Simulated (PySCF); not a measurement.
```json
{"atom": "N", "x (Å)": "2.0767", "y (Å)": "0.4338", "z (Å)": "1.6787"}
{"atom": "C", "x (Å)": "2.1942", "y (Å)": "-0.0380", "z (Å)": "0.5594"}
{"atom": "B", "x (Å)": "1.0163", "y (Å)": "-0.2624", "z (Å)": "-0.5033"}
{"atom": "F", "x (Å)": "1.3728", "y (Å)": "-0.6971", "z (Å)": "-1.6988"}
{"atom": "C", "x (Å)": "-0.4243", "y (Å)": "0.0156", "z (Å)": "-0.1505"}
{"atom": "C", "x (Å)": "-1.3169", "y (Å)": "0.4892", "z (Å)": "0.6933"}
{"atom": "C", "x (Å)": "-1.8880", "y (Å)": "-0.0874", "z (Å)": "-0.5481"}
{"atom": "H", "x (Å)": "3.1717", "y (Å)": "-0.3524", "z (Å)": "0.1592"}
{"atom": "H", "x (Å)": "-1.5400", "y (Å)": "0.9851", "z (Å)": "1.6062"}
{"atom": "H", "x (Å)": "-2.2846", "y (Å)": "0.5717", "z (Å)": "-1.3111"}
{"atom": "H", "x (Å)": "-2.3726", "y (Å)": "-1.0554", "z (Å)": "-0.5109"}
```

Geometry: GFN2-xTB.

These are results of UKS B3LYP, pcH-1 on B C F H N, non-relativistic, mean-field spin-orbit, GIAO in PySCF 2.14.0, density-fitted response routines, not measurements.

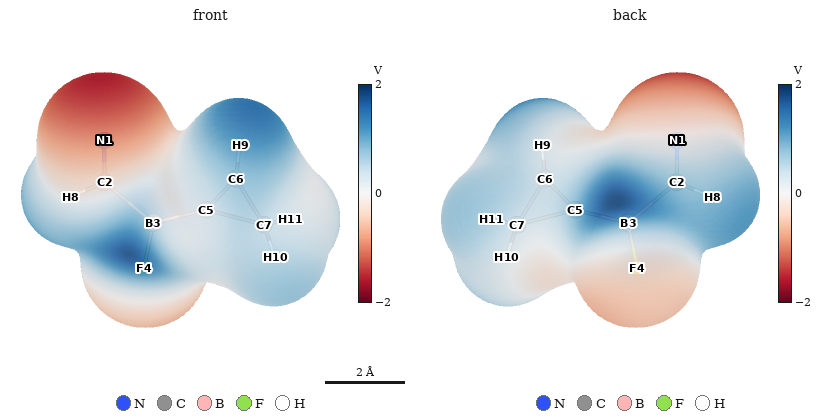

C$_{4}$H$_{4}$BFN (SMILES [N]=CB(F)C1=CC1) (doublet). The molecular electrostatic potential painted on the density surface at 0.002 e/bohr³, seen from the front and from behind; red is negative and blue positive.

Which sites attract a positive test charge, and which a negative one?

A positive charge is drawn to the negative regions and a negative charge to the positive ones. The most negative region (about −1.6 V) lies over N1, the most positive (about +1.7 V) over B3. N1 is a likely acceptor of a hydrogen bond.

The PySCF run behind this (11 atoms in its input) needed 31 s of wall time on one thread of Arm Neoverse V2, with a peak memory of 0.76 GiB. The host was shared, so the time is rough.
